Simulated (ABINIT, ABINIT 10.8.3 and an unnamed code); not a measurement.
# AlGaAs2 (zincblende [001] superlattice) (P-4m2): one GW calculation in two programs

Aim: repeat a many-body step on AlGaAs2 (zincblende [001] superlattice) (P-4m2) in a second program.

Main program and level: ABINIT 10.8.3 and the unnamed code; PBEsol and many-body steps on it, plane waves.

The structure was built from a prototype and need not be the compound's stable phase.

### 1. The starting structure

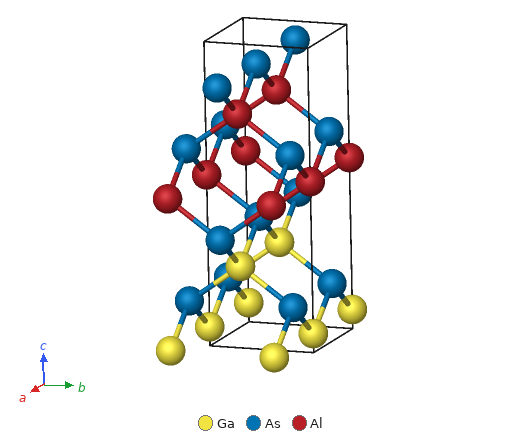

Start, viewed slightly off an axis; gallium yellow, arsenic blue, aluminium red. 2×1×1 cells are drawn. Some periodic images of atoms are drawn too.

Coordinates:

```cif
data_structure
_symmetry_space_group_name_H-M 'P 1'
_symmetry_Int_Tables_number 1
_cell_length_a 4.0121
_cell_length_b 4.0121
_cell_length_c 11.3079
_cell_angle_alpha 90.000
_cell_angle_beta 90.000
_cell_angle_gamma 90.000
_cell_volume 182.02
loop_
_atom_site_label
_atom_site_type_symbol
_atom_site_fract_x
_atom_site_fract_y
_atom_site_fract_z
_atom_site_occupancy
Ga1 Ga 0.00000 0.00000 0.06289 1
As2 As 0.50000 0.00000 0.18750 1
Ga3 Ga 0.50000 0.50000 0.31211 1
As4 As 0.00000 0.50000 0.43719 1
Al5 Al 0.00000 0.00000 0.56216 1
As6 As 0.50000 0.00000 0.68750 1
Al7 Al 0.50000 0.50000 0.81284 1
As8 As 0.00000 0.50000 0.93781 1
```

The structure was relaxed with PBEsol. The structure type comes from a generator and need not be one that this composition takes. The runs that relaxed it are not among those shown.

### 2. Empty states on the mesh, 4×4×1 mesh, 396 bands

This step: ABINIT 10.8.3; DFT, PBEsol, plane waves, norm-conserving pseudopotentials.

The sums over transitions need many empty states on a uniform mesh; this step solves for them.

Contents of run.abi:

```
acell 3*1.0 Angstrom
rprim 
  4.012070640132 0.000000000000 0.000000000000
  0.000000000000 4.012070640132 0.000000000000
  0.000000000000 0.000000000000 11.307870973057
ntypat 3
znucl 31 33 13
natom 8
typat 1 2 1 2 3 2 3 2
xred 
  0.000000000000 0.000000000000 0.062888263453
  0.500000000000 0.000000000000 0.187500000000
  0.500000000000 0.500000000000 0.312111736547
  0.000000000000 0.500000000000 0.437186699053
  0.000000000000 0.000000000000 0.562163356889
  0.500000000000 0.000000000000 0.687500000000
  0.500000000000 0.500000000000 0.812836643111
  0.000000000000 0.500000000000 0.937813300947
pp_dirpath "pseudos"
pseudos "Ga.upf, As.upf, Al.upf"
ecut 45
ngkpt 4 4 1
nshiftk 1
shiftk 0 0 0
kptopt 1
chksymbreak 0
iscf -2
irdden 1
istwfk *1
nband 396
nbdbuf 36
tolwfr 1e-09
nstep 60
prtvol 0
indata_prefix "in"
outdata_prefix "out"
tmpdata_prefix "tmp"
```

Command:

```
> OMP_NUM_THREADS=1 mpirun -n 4 abinit run.abi > log
```

Numbers of over 12 decimals in the logs are rounded to 6 here.

Output:

```text
.Version 10.8.3 of ABINIT. v10.8.2 released Aug 2026.

 Symmetries : space group P-4 m 2 (#115); Bravais tP (primitive tetrag.)
[... echo of the input left out ...]
== DATASET  1 ==================================================================
-   mpi_nproc: 4, omp_nthreads: 1 (-1 if OMP is not activated)

--- !DatasetInfo
iteration_state: {dtset: 1, }
dimensions: {natom: 8, nkpt: 6, mband: 396, nsppol: 1, nspinor: 1, nspden: 1, mpw: 17765, }
cutoff_energies: {ecut:  45.0, pawecutdg:  -1.0, }
[...]
2.96443    2.96904    2.97077    2.97853    2.97853    2.98166    2.98532    2.98965
   2.98966    2.99303    2.99304    2.99980    2.99980    3.00775    3.03249    3.03585
   3.04796    3.04857    3.07531    3.07996
 prteigrs : prtvol=0 or 1, do not print more k-points.

== END DATASET(S) ==============================================================
================================================================================

 -outvars: echo values of variables after computation  --------
            nband         396
             nkpt           6
          spgroup         115
 [... the other variables as echoed above ...]

 Calculation completed.
```

Elapsed: 15 min, on 4 MPI ranks of AMD EPYC 9R45, shared host; peak memory 1.2 GiB.

Numbers from this step:

```yaml
gap: 1.055 eV
k_of_the_valence_top: 0, 0, 0
k_of_the_conduction_bottom: 0, 0, 0
least_direct_gap: 1.055 eV
k_points_computed: 6
lowest_point_of_the_top_converged_band_above_the_valence_top: 69.9629 eV
```

On this mesh the gap is 1.055 eV.

The density comes from a self-consistent run that is not shown.

### 3. Screening, 4×4×1 mesh, 188 bands, screening to 141.5 eV

The RPA dielectric matrix is built and inverted for each q.

This step: RPA screening on PBEsol, plane waves, norm-conserving pseudopotentials.

run.abi: that of step 2 with these lines changed.

```diff
@@ -26,10 +26,11 @@
 chksymbreak 0
-iscf -2
-irdden 1
 istwfk *1
-nband 396
-nbdbuf 36
-tolwfr 1e-09
-nstep 60
-prtvol 0
+occopt 1
+irdwfk 1
+optdriver 3
+nband 188
+ecuteps 5.2
+inclvkb 2
+awtr 1
+symchi 1
 indata_prefix "in"
```

Output:

```text
.Version 10.8.3 of ABINIT. v10.8.2 released Aug 2026.

 Symmetries : space group P-4 m 2 (#115); Bravais tP (primitive tetrag.)
[... echo of the input left out ...]
== DATASET  1 ==================================================================
-   mpi_nproc: 4, omp_nthreads: 1 (-1 if OMP is not activated)

--- !DatasetInfo
iteration_state: {dtset: 1, }
dimensions: {natom: 8, nkpt: 6, mband: 188, nsppol: 1, nspinor: 1, nspden: 1, mpw: 17765, }
cutoff_energies: {ecut:  45.0, pawecutdg:  -1.0, }
electrons: {nelect:   1.40000000E+02, charge:   0.00000000E+00, occopt:   1.00000000E+00, tsmear:   1.00000000E-02, }

 SCREENING: Calculation of the susceptibility and dielectric matrices

 Based on a program developped by R.W. Godby, V. Olevano, G. Onida, and L. Reining.
 Incorporated in ABINIT by V. Olevano, G.-M. Rignanese, and M. Torrent.
.Using double precision arithmetic ; gwpc =  8

[... cell and pseudopotentials left out ...]
--------------------------------------------------------------------------------

 ==== K-mesh for the wavefunctions ====
 Number of points in the irreducible wedge :     6
[... list of points left out ...]
 Together with  8 symmetry operations and time-reversal symmetry
 yields    16 points in the full Brillouin Zone.

 ==== Q-mesh for the screening function ====
 Number of points in the irreducible wedge :     6
[... list of points left out ...]
 Together with  8 symmetry operations and time-reversal symmetry
 yields    16 points in the full Brillouin Zone.

 setmesh: FFT mesh size selected  =    36x   36x   96
          total number of points  =       124416

 vcoul_init : cutoff-mode = AUXILIARY_FUNCTION
 q-points for optical limit:   1
     1)      0.000010    0.000020    0.000030

- screening: taking advantage of time-reversal symmetry
- Maximum band index for partially occupied states nbvw = 70
- Remaining bands to be divided among processors   nbcw = 118
- Number of bands treated by each node ~29

 Number of electrons calculated from density =  140.0000; Expected =  140.0000
 average of density, n =  0.113976
 r_s =    1.2795
 omega_plasma =   32.5658 [eV]

 calculating chi0 at frequencies [eV] :
  1    0.000000E+00    0.000000E+00
  2    0.000000E+00    3.256584E+01

--------------------------------------------------------------------------------
  q-point number  1        q = ( 0.000000, 0.000000, 0.000000) [r.l.u.]
--------------------------------------------------------------------------------
[... chi0 elements left out ...]
 For q-point:  0.000010 0.000020 0.000030
  dielectric constant =  24.1987
  dielectric constant without local fields =  26.2099

  Average fulfillment of the sum rule on Im[epsilon] for q-point    1 :     25.32  [%]
[... wings left out ...]
  q-point number  2        q = ( 0.250000, 0.000000, 0.000000) [r.l.u.]
--------------------------------------------------------------------------------
[... chi0 elements left out ...]
  Average fulfillment of the sum rule on Im[epsilon] for q-point    2 :     26.25  [%]

 [... 4 further q-points ...]
```

It took 6.4 min on 4 MPI ranks; peak memory 6.2 GiB; 25 min of CPU time.

Numbers from this step:

```
ε∞ with local fields, on this mesh, along the program's q direction : 24.20
the same without local fields                                       : 26.21
plasma frequency                                                    : 32.57 eV
plane waves in the screening matrix                                 : 689
```

Local fields lower ε∞ by 8 %. On a Γ-centred mesh this coarse the value itself is usually too large, while a short band sum pulls it down.

### 4. ABINIT, norm-conserving, Godby-Needs plasmon pole

The self-energy is evaluated for the states that the input lists, and the levels follow from it, in one-shot runs by the linearised quasiparticle equation.

This step: G0W0 on PBEsol, plane waves, norm-conserving pseudopotentials.

run.abi: that of step 3 with these lines changed.

```diff
@@ -29,8 +29,15 @@
 irdwfk 1
-optdriver 3
+optdriver 4
 nband 188
+gwcalctyp 0
+ecutsigx 45
+symsigma 1
+nkptgw 1
+kptgw 
+  0.0000000000 0.0000000000 0.0000000000
+bdgw 
+  69 72
 ecuteps 5.2
-inclvkb 2
-awtr 1
-symchi 1
+irdscr 1
+ppmodel 1
 indata_prefix "in"
```

Output:

```text
.Version 10.8.3 of ABINIT. v10.8.2 released Aug 2026.

 Symmetries : space group P-4 m 2 (#115); Bravais tP (primitive tetrag.)
[... echo of the input left out ...]
== DATASET  1 ==================================================================
-   mpi_nproc: 4, omp_nthreads: 1 (-1 if OMP is not activated)

--- !DatasetInfo
iteration_state: {dtset: 1, }
dimensions: {natom: 8, nkpt: 6, mband: 188, nsppol: 1, nspinor: 1, nspden: 1, mpw: 17765, }
cutoff_energies: {ecut:  45.0, pawecutdg:  -1.0, }
electrons: {nelect:   1.40000000E+02, charge:   0.00000000E+00, occopt:   1.00000000E+00, tsmear:   1.00000000E-02, }

 SIGMA: Calculation of the GW corrections

 Based on a program developped by R.W. Godby, V. Olevano, G. Onida, and L. Reining.
 Incorporated in ABINIT by V. Olevano, G.-M. Rignanese, and M. Torrent.
.Using double precision arithmetic ; gwpc =  8

[... cell and pseudopotentials left out ...]
--------------------------------------------------------------------------------

 ==== K-mesh for the wavefunctions ====
 Number of points in the irreducible wedge :     6
[... list of points left out ...]
 Together with  8 symmetry operations and time-reversal symmetry
 yields    16 points in the full Brillouin Zone.

 ==== Q-mesh for screening function ====
 Number of points in the irreducible wedge :     6
[... list of points left out ...]
 Together with  8 symmetry operations and time-reversal symmetry
 yields    16 points in the full Brillouin Zone.

 vcoul_init : cutoff-mode = AUXILIARY_FUNCTION
 q-points for optical limit:   1
     1)      0.000010    0.000020    0.000030
 setmesh: FFT mesh size selected  =    54x   54x  144
          total number of points  =       419904

 Number of electrons calculated from density =  140.0000; Expected =  140.0000
 average of density, n =  0.113976
 r_s =    1.2795
 omega_plasma =   32.5658 [eV]

 === KS Band Gaps ===
  >>>> For spin  1
   Minimum direct gap =   1.0545 [eV], located at k-point      :   0.0000  0.0000  0.0000
   Fundamental gap    =   1.0545 [eV], Top of valence bands at :   0.0000  0.0000  0.0000
                                       Bottom of conduction at :   0.0000  0.0000  0.0000
 SIGMA fundamental parameters:
 PLASMON POLE MODEL  1
 number of plane-waves for SigmaX                17765
 number of plane-waves for SigmaC and W            689
 number of plane-waves for wavefunctions         17765
 number of bands                                   188
 number of independent spin polarizations            1
 number of spinorial components                      1
 number of k-points in IBZ                           6
 number of q-points in IBZ                           6
 number of symmetry operations                       8
 number of k-points in BZ                           16
 number of q-points in BZ                           16
 number of frequencies for dSigma/dE                 9
 frequency step for dSigma/dE [eV]                0.25
 number of omega for Sigma on real axis              0
 max omega for Sigma on real axis  [eV]           0.00
 zcut for avoiding poles [eV]                     0.10

 EPSILON^-1 parameters (SCR file):
 dimension of the eps^-1 matrix on file            689
 dimension of the eps^-1 matrix used               689
 number of plane-waves for wavefunctions         17765
 number of bands                                   188
 number of q-points in IBZ                           6
 number of frequencies                               2
 number of real frequencies                          1
 number of imag frequencies                          1

 matrix elements of self-energy operator (all in [eV])

 Perturbative Calculation

--- !SelfEnergy_ee
iteration_state: {dtset: 1, }
kpoint     : [   0.000,    0.000,    0.000, ]
spin       : 1
KS_gap     :    1.055
QP_gap     :    1.726
Delta_QP_KS:    0.671
data: !SigmaeeData |
     Band     E0 <VxcDFT>   SigX SigC(E0)      Z dSigC/dE  Sig(E)    E-E0       E
       69   5.075 -13.777 -15.384   1.702   0.789  -0.268 -13.703   0.075   5.150
       70   5.075 -13.777 -15.384   1.702   0.789  -0.268 -13.703   0.075   5.150
       71   6.130 -13.319  -9.260  -3.122   0.796  -0.256 -12.573   0.746   6.876
       72   6.394  -9.397  -5.538  -3.482   0.803  -0.246  -9.094   0.303   6.697

== END DATASET(S) ==============================================================
================================================================================

 -outvars: echo values of variables after computation  --------
           etotal      0.0000000000E+00
            nband         188
             nkpt           6
          spgroup         115
 [... the other variables as echoed above ...]

 Calculation completed.
```

Elapsed: 27 s, on 4 MPI ranks; peak memory 3.4 GiB.

This step gave:

```
G0W0 gap on the points computed              : 1.547 eV
starting gap on the mesh                     : 1.055 eV
k of the valence top                         : 0, 0, 0
k of the conduction bottom                   : 0, 0, 0
Z at the valence top                         : 0.789
Z at the conduction bottom                   : 0.803
least direct G0W0 gap on the computed points : 1.547 eV
```

The gap on the mesh goes from 1.05 eV to 1.55 eV, a correction of +0.49 eV.

[end of part 1 of 2]

[Paths, hosts, dates, memory and timing lines, banners, echoed tables and standing remarks are left out of the program output.]

[Logs are printed without paths, hosts, clocks, repeated set-up lines and the standing remarks that a program may print on its own settings, such as how far it seeks lower states.]

[Runs of the session that timed out or met a known fault of the program may be left out.]

[Hosts, paths, dates, database ids (printed as entryN), source tags and the programs' standing remarks are cut or masked in the printed files.]

[G0W0 gaps are taken among the corrected bands and points alone; a level outside them can change the order at an edge.]

[Where the unnamed code stands beside ABINIT at settings called matched, ABINIT's density can come from a denser mesh and the files from another edition; pairs whose starting gaps differed by over 0.03 eV were left out, so agreement reads better than it is.]
